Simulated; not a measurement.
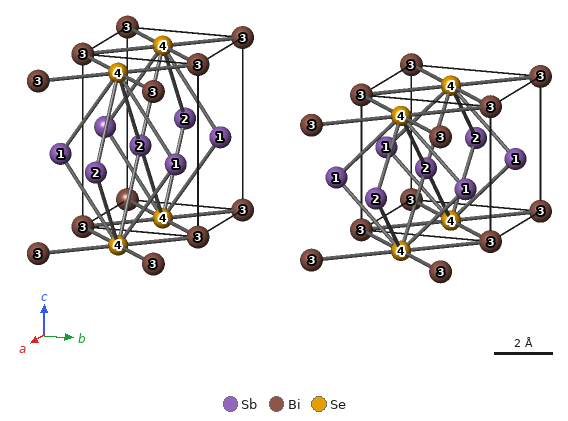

Two geometries of a crystal of BiSb2Se (a generated structure, set up in P4/mmm), drawn at one scale. One is the start of a relaxation, the other its converged end. The picture is a ball-and-stick view of the cell of the calculation, repeated 2 × 1 × 1 with one cell outlined, seen slightly off an axis.

Theory: DFT PBE, scalar-relativistic, plane waves, PAW. (plane-wave cutoff 420 eV; k-point mesh 10 × 10 × 10; occupations gaussian; smearing width 0.1 eV; no spin polarisation; cell and atoms relaxed; force threshold 0.01 eV/Å; at most 80 steps)

**Which one is relaxed?**

The left one is the relaxed one. After 13 accepted moves (16 points after the start) the energy has fallen by 124 meV per atom. All forces vanish by symmetry, so only the cell relaxes. Pressure: −1.85 GPa at the start and 0.00 GPa at the end. The line search rejected the trial step at point 13 of the run, counted from 0. At 2 points the geometry stayed and the basis and grid were re-selected for the new cell (energy shift of 9.7 meV per atom at most each time). No atom moves by more than 0.005 Å relative to the cell. The volume changes by +1.9 %, with a = b 4.805 → 4.289 Å (−10.7 %), c 4.820 → 6.163 Å (+27.9 %). Some distances before and after: Bi3–Se4 3.398 → 3.033 Å, Sb1–Se4 3.403 → 3.754 Å. The space group stays P4/mmm (No. 123). The run took 18 min on 1 thread of Intel(R) Xeon(R) Processor @ 2.50GHz (Skylake/Cascade Lake) (shared host), peak memory 0.71 GiB.

Limits of the set-up: without a dispersion correction the spacing of layers or molecules that only dispersion holds together is unreliable.
